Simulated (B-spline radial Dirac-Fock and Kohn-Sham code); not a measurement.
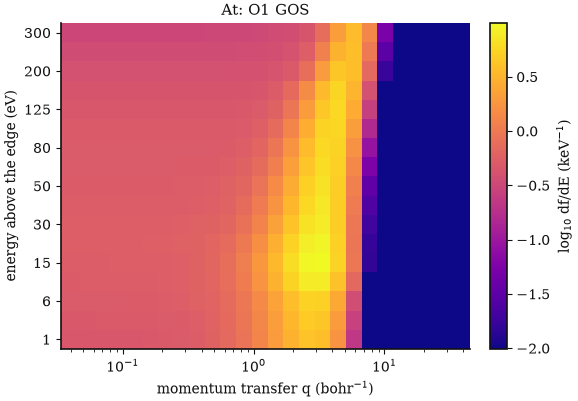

The generalised oscillator strength of one subshell against momentum transfer and energy above the edge (a Bethe surface; one row an energy, not to scale). The figure is for neutral At, O1 (5s) edge at 195.0 eV. Method: first Born approximation, a Dirac–Hartree–Slater potential with a Latter tail, continuum alone (no white lines) (computed with a radial B-spline solver).

Describe what the figure shows.

At 125 eV above the edge the optical limit (small q) is 0.457 keV⁻¹; the strength rises to 5.77 keV⁻¹ at q ≈ 4.4 bohr⁻¹ (the Bethe ridge) and has dropped to half near q ≈ 5.7 bohr⁻¹. At 6 eV above the edge the optical limit is 0.502 keV⁻¹.
